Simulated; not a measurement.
# Transmission past a defect: Ta wire along [100], 4 atoms a period, O and O in place of neighbours Ta and Ta, part 2 of 4

What does the defect do to the conductance?

DFT PBE, plane waves, PAW; relaxation of a wire's period (the session's first sound run).

So far. Step 2 (The relaxed wire): The cell's length comes to 3.159 Å with spin left out.

### Step 3. The wire at its relaxed period

This step: DFT PBE, plane waves, PAW; channels and complex bands of a perfect wire.

At the relaxed period the Bloch states of the perfect wire are found at each energy: those that move forward count the open channels, and those that decay describe how a disturbance dies away inside the wire itself. An energy step of 0.035 eV is under the 0.039 eV that the program asks for its thermal average at 300 K.

Input file input.yaml:

```yaml
crystal:
  lattice:
    - [10.12, 0.0, 0.0]
    - [0.0, 10.12, 0.0]
    - [0.0, 0.0, 3.1589605743]
  atoms:
    - { symbol: Ta, position: [0.351691604, 0.5, 0.0] }
    - { symbol: Ta, position: [0.648308396, 0.5, 0.0] }
    - { symbol: Ta, position: [0.5, 0.351691604, 0.5] }
    - { symbol: Ta, position: [0.5, 0.648308396, 0.5] }
kpoints:
  mp_grid: { grid: [1, 1, 26] }
scf:
  occupations: { method: fermi_dirac, width: 0.05 }
hamiltonian:
  xc: pbe
output:
  transmission:
    e_range: [-1.26, 1.26]
    de: 0.035
    kmesh: [1, 1]
    reduced_basis: true
    leads: [[0, 0]]
basis:
  ecutwfc: "350 eV"
```

Run with:

```
$ dft run input.yaml --threads 4 --pin off --max-ram 16384MiB --backend cpu --events-out ev --progress --plain --runs-dir out
```

Numbers of over 12 decimals in the logs are rounded to 6 here.

Output:

```text
Warning: basis.ecutwfc = 350 eV is below the records' recommended 420 eV, and the density's cutoff is lower with it unless basis.ecutrho_ratio is high enough to keep the records' density cutoff: compare with a run at a higher cutoff
[...]
Crystal: 4 atoms, lattice volume = 323.523 Å³
Basis set: ecut = 350 eV, 4821 PW (Γ)
Bands: 32, of which v1, the nominal top of the filled ones, is band 26 counted from 1 (25 counted from 0)
Symmetry: 16 space group operations
[...]
k-points: 14 of 26
[...]
SCF iter   1: F=—  HF=-39721.175972 eV  |F-HF|=—  |Δ(HF+E_count)|=         —  Δρ=4.53e-3  dr2=1.84e-1  ethr=1.77e-3  ⟨swp⟩=7.9  Hψ=2174  notcnv=0
[...]
SCF iter   8: F=-39721.176394 eV  HF=-39721.176394 eV  |F-HF|=9.90e-10  |Δ(HF+E_count)|=   1.66e-7  Δρ=1.32e-6  dr2=7.66e-9  ethr=1.92e-10  ⟨swp⟩=5.9  Hψ=1391  notcnv=0
SCF 1 converged in 8 iterations: F = -39721.176394 eV  dr2 = 7.66e-9
[...]
transmission: 4 of 24 steps passed
transmission: 8 of 24 steps passed
[...]
transmission: 24 of 24 steps passed
SCF converged after 8 iterations
Free energy (F): -39721.176394 eV
[...]
Internal energy: -39721.135145 eV  (E = F + TS)
E sigma→0 (E₀):  -39721.155770 eV
Entropy (-TS):   -0.041249 eV (-10.312 meV/atom)
Fermi energy:    1.738124 eV
[...]
--- Band table (eV; the first three rows and the last of 14) ---
  k-point 0: bands = [... 22 lower, 0.6944, 0.6944, 1.3691, 1.4742, 1.5171, 2.3842, 2.5865, 2.5865, ... 2 higher]
  k-point 1: bands = [... 22 lower, 0.6564, 0.6564, 1.4281, 1.4967, 1.5323, 2.4042, 2.6087, 2.6087, ... 2 higher]
  k-point 2: bands = [... 22 lower, 0.5535, 0.5535, 1.3038, 1.5771, 1.7645, 2.4623, 2.6261, 2.6261, ... 2 higher]
  k-point 13: bands = [... 22 lower, 0.3548, 0.3548, 1.1624, 1.1624, 2.4811, 2.4811, 3.4074, 3.4074, ... 2 higher]
--- Transmission ---
  basis      : 749 plane waves across, 4 finite elements along
  points     : 1, standing for a mesh of 1 x 1
  filling    : by the input's occupations and mesh, since the crystals that have channels conduct as metals do. If one of these is a semiconductor, that mesh has misplaced its level
  energies   : 73 from -1.260000 to 1.260000 eV about the Fermi level, 0.035000 eV apart; the leads are filled to 0.000000 eV, and channels, transmission and decay are at 0.000000 eV
  crystal 0  : Ta4, at the sites [0, 0], period 3.1590 Å: whole cells are its period
    offset         : up to 0.0000 Å between an atom of the period and one for which it stands
    filled         : 15.1 meV under the level at which it is neutral
    channels       : 3.000000e0 a spin
    conductance    : 2.3943e14 S/m² at 300 K; may be off by some 0.0 % by where its bands' edges are placed, 3.7 % from the distance to neutral
```

Wall time 67 s (4 threads of Arm Neoverse V1, shared host); peak memory 1.2 GiB.

Numbers from this step:

* energy at zero smearing: -39721.1558 eV
* channels at the energy nearest the Fermi level, one spin: 3
* conductance of the lead as this run defines it: 3.165 G₀
* band gap: 0 eV

Open channels of the lead, one spin against energy, zero at the Fermi level:

| energy (eV) | open channels of the lead, one spin |
| --- | --- |
| -1.190 | 7 |
| -1.015 | 4 |
| -0.805 | 4 |
| -0.595 | 4 |
| -0.385 | 4 |
| -0.210 | 3 |
| 0.000 | 3 |
| 0.210 | 5 |
| 0.385 | 5 |
| 0.595 | 5 |
| 0.805 | 4 |
| 1.015 | 6 |
| 1.190 | 6 |

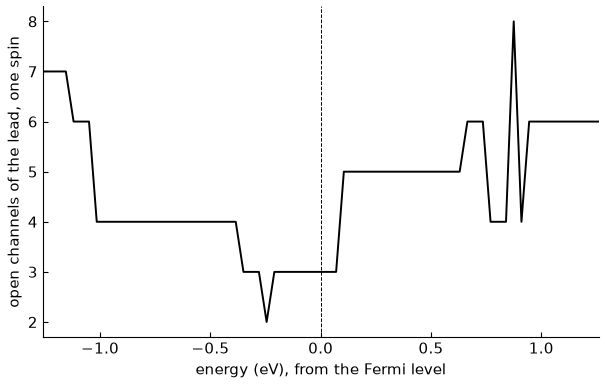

Open channels of the lead, one spin, plotted against energy.

The slowest values at each energy, most degenerate partners merged, listed up to 1.5 1/Å. Table of Im kz of the slowest decaying states by energy, zero at the Fermi level:

| energy (eV) | decay 1 (Å⁻¹) | decay 2 (Å⁻¹) | decay 3 (Å⁻¹) | decay 4 (Å⁻¹) |
| --- | --- | --- | --- | --- |
| -1.190 | 0.176 | 0.523 | 0.573 | 0.660 |
| -1.015 | 0.0639 | 0.0651 | 0.188 | 0.516 |
| -0.805 | 0.0870 | 0.173 | 0.189 | 0.451 |
| -0.595 | 0.0797 | 0.181 | 0.220 | 0.365 |
| -0.385 | 0.0248 | 0.162 | 0.244 | 0.246 |
| -0.210 | 0.0805 | 0.0969 | 0.135 | 0.253 |
| 0.000 | 0.0731 | 0.143 | 0.167 | 0.254 |
| 0.210 | 0.0878 | 0.173 | 0.209 | 0.242 |
| 0.385 | 0.111 | 0.191 | 0.222 | 0.231 |
| 0.595 | 0.102 | 0.120 | 0.179 | 0.209 |
| 0.805 | 0.0444 | 0.0645 | 0.0856 | 0.222 |
| 1.015 | 0.128 | 0.171 | 0.199 | 0.233 |
| 1.190 | 0.157 | 0.164 | 0.194 | 0.240 |

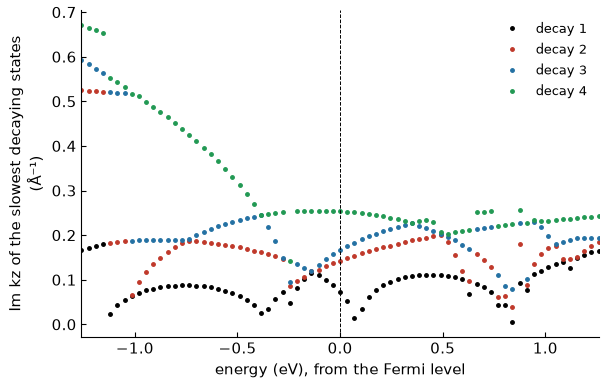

Im kz of the slowest decaying states against energy.

By hand: the program gives 2.3943 × 10^14 S/m² over the cell's cross-section of 102.41 Å² = 1.024 × 10^-18 m², so one cell conducts 2.452 × 10^-4 S. Divided by G0 = 2e²/h = 7.748 × 10^-5 S this is 3.16 G0, a resistance of 4.08 kΩ.

At the computed energy nearest the Fermi level there are 3 channels a spin, and the thermal average gives 3.16 G₀.

(Part 2 of 4 ends here.)

[Logs are printed without paths, hosts, clocks, repeated set-up lines and the standing remarks that a program may print on its own settings, such as how far it seeks lower states.]

[Hosts, paths, dates, database ids (printed as entryN), source tags and the programs' standing remarks are cut or masked in the printed files.]
